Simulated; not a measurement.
Geometry relaxation of InPH$_{4}$O

- system: InPH$_{4}$O, SMILES O[PH][InH2]
- method: RKS PBE0-D4/def2-SVP

The input holds or restrains some coordinates.

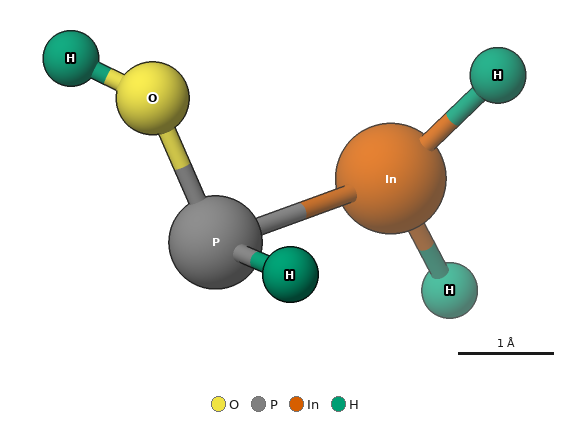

**Figure 1.** The starting structure (ball-and-stick view, seen at a tilt). Sticks mark near contacts. Bond lengths as drawn: H–In 1.73 to 1.74 Å, H–O 0.96 Å, H–P 1.43 Å, In–P 2.52 Å and O–P 1.69 Å.

**Input file**
```yaml
crystal:
  periodic: [false, false, false]
  atoms:
    - { symbol: O, position_ang: [-1.87562, 0.223358, -0.102184] }
    - { symbol: P, position_ang: [-0.538597, -0.632601, -0.6754] }
    - { symbol: In, position_ang: [1.301879, 0.963879, -0.028579] }
    - { symbol: H, position_ang: [-2.676324, 0.595354, -0.487758] }
    - { symbol: H, position_ang: [-0.299106, -1.667823, 0.28797] }
    - { symbol: H, position_ang: [1.355331, 1.242149, 1.679361] }
    - { symbol: H, position_ang: [2.809091, 0.896055, -0.885817] }
basis:
  gaussian: { orbitals: def2-SVP }
hamiltonian:
  xc: pbe0
  dispersion: d4
output:
  forces: true
relax:
  f_tol: 0.02
  max_steps: 50
  escape_saddle: false
  constraints: [{ sites: [0, 1, 2, 5] }, { sites: [3, 0, 1, 2] }]
scf:
  lower_state_search: "off"
```

Command:
```bash
dft run input.yaml --threads 1 --pin off --max-ram 2560MiB --backend cpu --events-out ev --progress --plain --runs-dir out
```

**The program's output**
```
The last accepted step is kept in [file] (removed where the run ends without a failure and the disk answers)
Engine: dft, aarch64-unknown-linux-gnu
Functional definition: PBE0
  parameter a = 0.25
  parameter kappa = 0.804
  parameter beta = 0.06672455060314922
  exchange = (1 - a)*pbe_x(kappa = kappa, mu = beta*pi^2/3) + a*exact_x
  correlation = pbe_c(beta = beta)
these checks for a lower state are left out or cut short: stability, starts, cluster_reference, orbital_swaps, neighbouring_geometries, increment
896 factors; integrals over basis functions are off by at most 4.0e-4 eV
mean field evaluation 1: about -16559.3487 eV, gradient 4.4e1 eV
mean field evaluation 2: about -16552.1439 eV, gradient 7.4e1 eV
mean field evaluation 4: about -16562.8301 eV, gradient 2.0e0 eV
mean field evaluation 8: about -16562.8424 eV, gradient 9.2e-2 eV
mean field evaluation 16: about -16562.8424 eV, gradient 2.8e-5 eV
mean field -16562.84239385 eV, -608.6732312762 hartree, gradient 8.5e-6 eV, S^2 0.000000; 0 other end points of the search recorded, 0 dependent functions left out
the calculation of the forces begins
reference -16562.84242741 eV, -608.6732325096 hartree; 24, 24 occupied and 54, 54 virtual orbitals, 896 factors
relax step   1: F+E_penalty+E_count = -16562.95539186 eV  Δ(F+E_penalty+E_count) = +0.000e0 eV  max|allowed force component| = 5.252e-1 eV/Å  Δτ_max = 0.0000 Å  (15 SCF iters, accepted)
these checks for a lower state are left out or cut short: stability, starts, cluster_reference, orbital_swaps, neighbouring_geometries, increment
896 factors; integrals over basis functions are off by at most 3.9e-4 eV
mean field -16563.01907459 eV, -608.6797241737 hartree, gradient 2.2e-6 eV, S^2 0.000000; 0 other end points of the search recorded, 0 dependent functions left out
the calculation of the forces begins
reference -16563.01910815 eV, -608.6797254071 hartree; 24, 24 occupied and 54, 54 virtual orbitals, 896 factors
relax step   2: F+E_penalty+E_count = -16563.13212409 eV  Δ(F+E_penalty+E_count) = -1.767e-1 eV  max|allowed force component| = 4.304e-1 eV/Å  Δτ_max = 0.1951 Å  (19 SCF iters, accepted)
these checks for a lower state are left out or cut short: stability, starts, cluster_reference, orbital_swaps, neighbouring_geometries, increment
896 factors; integrals over basis functions are off by at most 3.7e-4 eV
mean field evaluation 32: about -16563.1128 eV, gradient 2.0e-6 eV
mean field -16563.11283221 eV, -608.6831697025 hartree, gradient 2.0e-6 eV, S^2 0.000000; 0 other end points of the search recorded, 0 dependent functions left out
the calculation of the forces begins
reference -16563.11286578 eV, -608.6831709364 hartree; 24, 24 occupied and 54, 54 virtual orbitals, 896 factors
relax step   3: F+E_penalty+E_count = -16563.22597539 eV  Δ(F+E_penalty+E_count) = -9.385e-2 eV  max|allowed force component| = 2.333e-1 eV/Å  Δτ_max = 0.1945 Å  (18 SCF iters, accepted)
these checks for a lower state are left out or cut short: stability, starts, cluster_reference, orbital_swaps, neighbouring_geometries, increment
896 factors; integrals over basis functions are off by at most 3.9e-4 eV
mean field -16563.15802567 eV, -608.6848305316 hartree, gradient 1.8e-6 eV, S^2 0.000000; 0 other end points of the search recorded, 0 dependent functions left out
the calculation of the forces begins
reference -16563.15805932 eV, -608.6848317681 hartree; 24, 24 occupied and 54, 54 virtual orbitals, 896 factors
relax step   4: F+E_penalty+E_count = -16563.27113266 eV  Δ(F+E_penalty+E_count) = -4.516e-2 eV  max|allowed force component| = 1.295e-1 eV/Å  Δτ_max = 0.2000 Å  (19 SCF iters, accepted)
these checks for a lower state are left out or cut short: stability, starts, cluster_reference, orbital_swaps, neighbouring_geometries, increment
896 factors; integrals over basis functions are off by at most 4.0e-4 eV
mean field -16563.18403049 eV, -608.6857861910 hartree, gradient 1.5e-6 eV, S^2 0.000000; 0 other end points of the search recorded, 0 dependent functions left out
the calculation of the forces begins
reference -16563.18406423 eV, -608.6857874310 hartree; 24, 24 occupied and 54, 54 virtual orbitals, 896 factors
relax step   5: F+E_penalty+E_count = -16563.29708962 eV  Δ(F+E_penalty+E_count) = -2.596e-2 eV  max|allowed force component| = 6.729e-2 eV/Å  Δτ_max = 0.2000 Å  (19 SCF iters, accepted)
these checks for a lower state are left out or cut short: stability, starts, cluster_reference, orbital_swaps, neighbouring_geometries, increment
896 factors; integrals over basis functions are off by at most 4.0e-4 eV
mean field -16563.19317342 eV, -608.6861221878 hartree, gradient 1.9e-6 eV, S^2 0.000000; 0 other end points of the search recorded, 0 dependent functions left out
the calculation of the forces begins
reference -16563.19320720 eV, -608.6861234288 hartree; 24, 24 occupied and 54, 54 virtual orbitals, 896 factors
relax step   6: F+E_penalty+E_count = -16563.30618630 eV  Δ(F+E_penalty+E_count) = -9.097e-3 eV  max|allowed force component| = 2.337e-2 eV/Å  Δτ_max = 0.1622 Å  (18 SCF iters, accepted)
these checks for a lower state are left out or cut short: stability, starts, cluster_reference, orbital_swaps, neighbouring_geometries, increment
896 factors; integrals over basis functions are off by at most 4.0e-4 eV
mean field -16563.19364161 eV, -608.6861393932 hartree, gradient 2.0e-6 eV, S^2 0.000000; 0 other end points of the search recorded, 0 dependent functions left out
the calculation of the forces begins
reference -16563.19367537 eV, -608.6861406341 hartree; 24, 24 occupied and 54, 54 virtual orbitals, 896 factors
relax step   7: F+E_penalty+E_count = -16563.30667333 eV  Δ(F+E_penalty+E_count) = -4.870e-4 eV  max|allowed force component| = 1.208e-2 eV/Å  Δτ_max = 0.0767 Å  (19 SCF iters, accepted)
these checks for a lower state are left out or cut short: stability, starts, cluster_reference, orbital_swaps, neighbouring_geometries, increment
896 factors; integrals over basis functions are off by at most 4.0e-4 eV
mean field evaluation 64: about -16563.1938 eV, gradient 4.5e-4 eV
mean field -16563.19378426 eV, -608.6861446356 hartree, gradient 2.3e-6 eV, S^2 0.000000; 0 other end points of the search recorded, 0 dependent functions left out
the calculation of the forces begins
reference -16563.19381802 eV, -608.6861458764 hartree; 24, 24 occupied and 54, 54 virtual orbitals, 896 factors
relax step   8: F+E_penalty+E_count = -16563.30681769 eV  Δ(F+E_penalty+E_count) = -1.444e-4 eV  max|allowed force component| = 6.594e-3 eV/Å  Δτ_max = 0.0254 Å  (14 SCF iters, accepted)
```

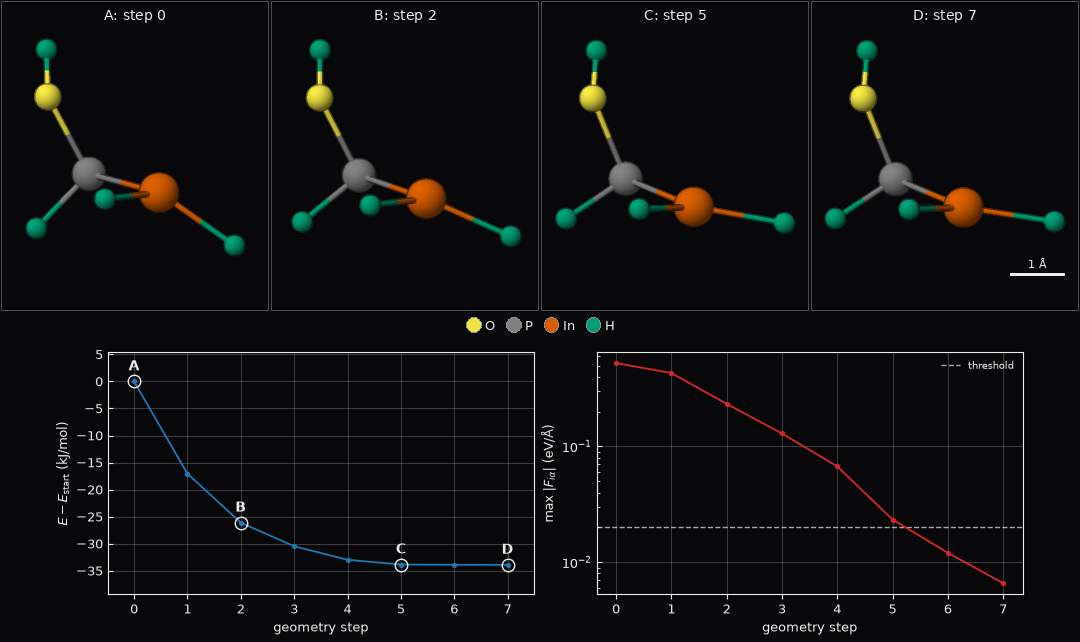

**Figure 2.** Frames of the restrained relaxation (ball-and-stick view, seen at a tilt) above the curves, on which the letters mark them (the first geometry is step 0 here and step 1 in the log).

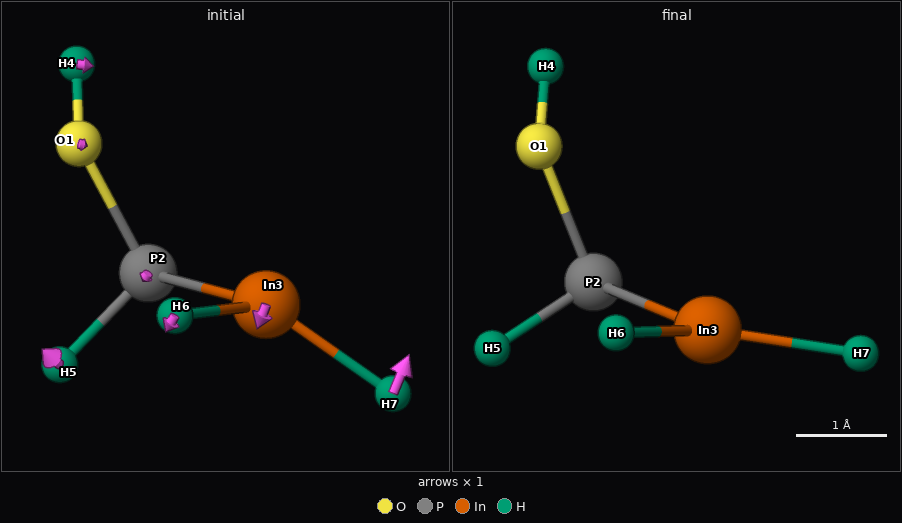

**Figure 3.** Before (left) and after (right) the restrained relaxation, at one scale (ball-and-stick view, seen at a tilt). The pink arrows give the displacements, at true length. H7 moves most after the best rigid fit: 0.49 Å. By element the largest moves are H 0.49 Å, In 0.31 Å, P 0.14 Å, O 0.11 Å. Among the angles that change: O1–P2–H5 105.7° → 95.9°, In3–P2–H5 99.4° → 90.9°, H6–In3–H7 117.8° → 123.6°. The energy falls by 33.9 kJ/mol in 7 geometry steps. The largest force component goes from 0.53 to 0.0066 eV/Å. (Atoms are counted from 1 in the order of the input.)

```
Total energy: -16563.30685145 eV, -608.6902997783 hartree
Atom 0 at    -1.875620     0.223358    -0.102184 Å, force     0.345266     0.370170     1.334467 eV/Å
Atom 1 at    -0.538597    -0.632601    -0.675400 Å, force    -1.204702    -0.220326    -0.800785 eV/Å
Atom 2 at     1.301879     0.963879    -0.028579 Å, force     0.087137     0.250709     0.206043 eV/Å
Atom 3 at    -2.676324     0.595354    -0.487758 Å, force     0.653539    -0.557732    -0.858741 eV/Å
Atom 4 at    -0.328892    -1.394939     0.519935 Å, force     0.000013    -0.001996    -0.001241 eV/Å
Atom 5 at     1.355331     1.242149     1.679361 Å, force     0.121705     0.160654     0.113663 eV/Å
Atom 6 at     2.368930     1.732476    -1.159622 Å, force    -0.002958    -0.001479     0.006594 eV/Å
Dipole moment:    -0.056036     0.104196    -0.111435 e Å
Checks for a lower state left out: stability, starts, cluster_reference, orbital_swaps, neighbouring_geometries, increment
```

**Trajectory as extended XYZ (Å, eV, eV/Å), 8 frames, from step=1 to step=8**
```
7
Properties=species:S:1:pos:R:3:forces:R:3 step=1 energy=-16562.95539
O    -1.8756    0.2234   -0.1022    0.5184   0.0560   1.6981
P    -0.5386   -0.6326   -0.6754   -1.2962   0.4205  -1.9718
In    1.3019    0.9639   -0.0286    0.5325  -1.1030   0.7529
H    -2.6763    0.5954   -0.4878    0.5788  -0.7452  -0.8556
H    -0.2991   -1.6678    0.2880   -0.1768   0.4241   0.5252
H     1.3553    1.2421    1.6794   -0.0797   0.5787   0.1126
H     2.8091    0.8961   -0.8858   -0.0770   0.3688  -0.2614
7
Properties=species:S:1:pos:R:3:forces:R:3 step=2 energy=-16563.13212
O    -1.8756    0.2234   -0.1022    0.4011   0.1800   1.4980
P    -0.5386   -0.6326   -0.6754   -1.2830   0.0561  -1.2040
In    1.3019    0.9639   -0.0286    0.6458  -0.7522   0.4396
H    -2.6763    0.5954   -0.4878    0.6071  -0.6765  -0.8422
H    -0.3012   -1.5375    0.4294   -0.1108   0.4304   0.0637
H     1.3553    1.2421    1.6794   -0.0327   0.4722   0.0972
H     2.7633    1.0551   -0.9891   -0.2275   0.2900  -0.0522
7
Properties=species:S:1:pos:R:3:forces:R:3 step=3 energy=-16563.22598
O    -1.8756    0.2234   -0.1022    0.2969   0.2735   1.3623
P    -0.5386   -0.6326   -0.6754   -1.2503  -0.0356  -0.7848
In    1.3019    0.9639   -0.0286    0.5203  -0.4335   0.3181
H    -2.6763    0.5954   -0.4878    0.6295  -0.6219  -0.8427
H    -0.3009   -1.4252    0.5115   -0.0439   0.2333  -0.1128
H     1.3553    1.2421    1.6794   -0.0090   0.3746   0.0955
H     2.6932    1.2279   -1.0443   -0.1436   0.2097  -0.0356
7
Properties=species:S:1:pos:R:3:forces:R:3 step=4 energy=-16563.27113
O    -1.8756    0.2234   -0.1022    0.3134   0.2939   1.3543
P    -0.5386   -0.6326   -0.6754   -1.2034  -0.0602  -0.7753
In    1.3019    0.9639   -0.0286    0.4046  -0.1754   0.2409
H    -2.6763    0.5954   -0.4878    0.6385  -0.6029  -0.8439
H    -0.2896   -1.3953    0.5221   -0.0669   0.1195  -0.0667
H     1.3553    1.2421    1.6794    0.0229   0.2955   0.0999
H     2.6082    1.4030   -1.0903   -0.1092   0.1295  -0.0092
7
Properties=species:S:1:pos:R:3:forces:R:3 step=5 energy=-16563.29709
O    -1.8756    0.2234   -0.1022    0.3297   0.3238   1.3420
P    -0.5386   -0.6326   -0.6754   -1.1857  -0.1217  -0.7683
In    1.3019    0.9639   -0.0286    0.2711   0.0598   0.2014
H    -2.6763    0.5954   -0.4878    0.6465  -0.5807  -0.8489
H    -0.2962   -1.3812    0.5274   -0.0561   0.0410  -0.0371
H     1.3553    1.2421    1.6794    0.0618   0.2225   0.1098
H     2.5074    1.5729   -1.1215   -0.0673   0.0553   0.0012
7
Properties=species:S:1:pos:R:3:forces:R:3 step=6 energy=-16563.30619
O    -1.8756    0.2234   -0.1022    0.3379   0.3606   1.3309
P    -0.5386   -0.6326   -0.6754   -1.2066  -0.1797  -0.8088
In    1.3019    0.9639   -0.0286    0.1398   0.2141   0.2074
H    -2.6763    0.5954   -0.4878    0.6526  -0.5608  -0.8572
H    -0.3222   -1.3873    0.5228   -0.0025  -0.0125   0.0115
H     1.3553    1.2421    1.6794    0.1022   0.1715   0.1182
H     2.4099    1.7009   -1.1421   -0.0234   0.0067  -0.0021
7
Properties=species:S:1:pos:R:3:forces:R:3 step=7 energy=-16563.30667
O    -1.8756    0.2234   -0.1022    0.3533   0.3684   1.3342
P    -0.5386   -0.6326   -0.6754   -1.1981  -0.2343  -0.7885
In    1.3019    0.9639   -0.0286    0.0692   0.2802   0.2070
H    -2.6763    0.5954   -0.4878    0.6540  -0.5552  -0.8587
H    -0.3266   -1.3927    0.5216   -0.0075   0.0004  -0.0121
H     1.3553    1.2421    1.6794    0.1250   0.1506   0.1184
H     2.3566    1.7543   -1.1557    0.0042  -0.0101  -0.0004
7
Properties=species:S:1:pos:R:3:forces:R:3 step=8 energy=-16563.30682
O    -1.8756    0.2234   -0.1022    0.3453   0.3702   1.3345
P    -0.5386   -0.6326   -0.6754   -1.2047  -0.2203  -0.8008
In    1.3019    0.9639   -0.0286    0.0871   0.2507   0.2060
H    -2.6763    0.5954   -0.4878    0.6535  -0.5577  -0.8587
H    -0.3289   -1.3949    0.5199    0.0000  -0.0020  -0.0012
H     1.3553    1.2421    1.6794    0.1217   0.1607   0.1137
H     2.3689    1.7325   -1.1596   -0.0030  -0.0015   0.0066
```

**Results in brief**

| quantity | value |
| --- | --- |
| outcome | converged under the restraints of the input |
| total energy | −16563.3069 eV |
| mean-field energy | −16563.1938 eV |
| largest force (length of the vector) at the end, held atoms and coordinates included | 1.463 eV/Å |
| hardware | 1 thread of Arm Neoverse V2, 24 GiB of memory available, shared host |
| wall time | 17 s |
| peak memory | 0.14 GiB |
